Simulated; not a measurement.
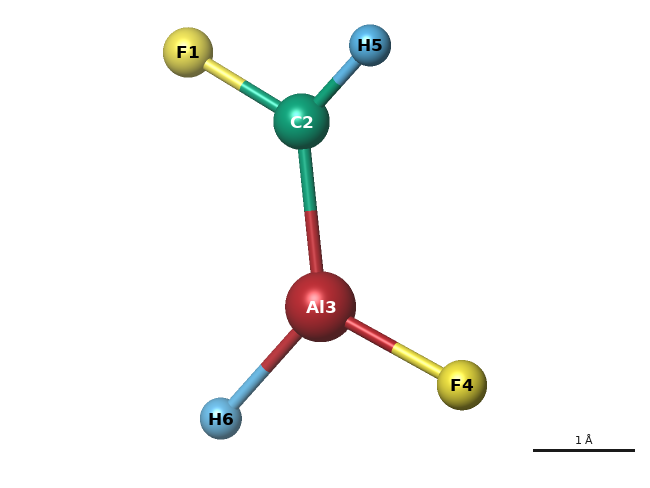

Atoms carry their numbers in the input. The species has charge −1 and is a spin singlet. The computed structure is the end point of a PBE-D4/def2-SVPD optimisation. No frequency run is at hand to confirm it as a minimum.

What are the angles F1–C2–Al3, F1–C2–H5, Al3–C2–H5, C2–Al3–F4, C2–Al3–H6, F4–Al3–H6?

```csv
angle,degrees
F1–C2–Al3,123.3
F1–C2–H5,107.8
Al3–C2–H5,128.9
C2–Al3–F4,121.0
C2–Al3–H6,129.1
F4–Al3–H6,109.8
```

The calculation behind this (6 atoms in its input) took 11 s on 2 threads of Arm Neoverse V1. The host was shared with other jobs. The program was a development build.
